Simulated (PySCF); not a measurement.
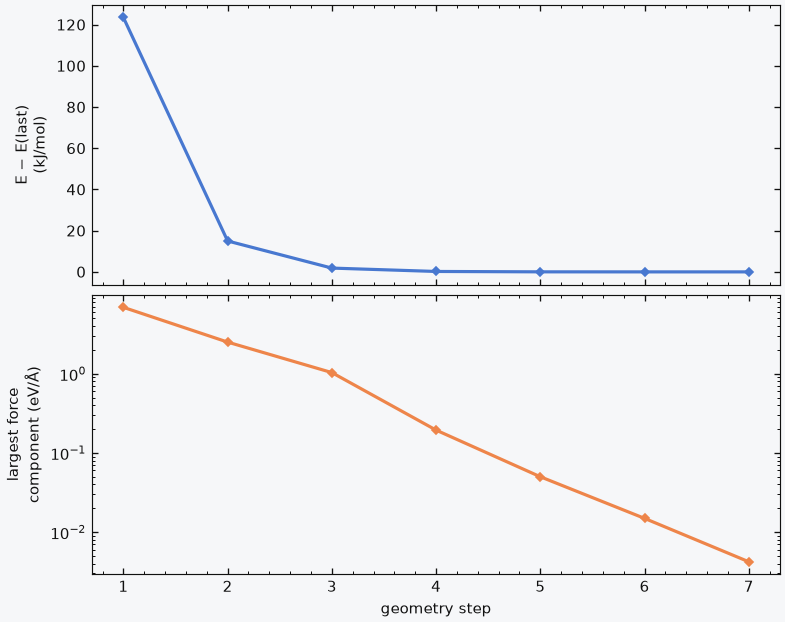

History of a geometry optimisation. The start has point group C2v, which is kept. A held symmetry can leave a saddle point.

CrO2Br2 molecule; RKS-based PBE0, Cr def2-SVP, O def2-SVP, Br def2-SVP; non-relativistic Hamiltonian; density fitting in PySCF 2.14.0.

**How did it end, and what did it gain?**

The optimisation met its thresholds at geometry 7, counting the start as the first. The energy fell by about 120 kJ/mol from the first step to the last. The largest force component goes from about 6.9 eV/Å at the start to 4 × 10⁻³ eV/Å at the end.

Run time: the PySCF run behind this (5 atoms in its input) needed 28 s of wall time on 4 threads (processor not recorded).
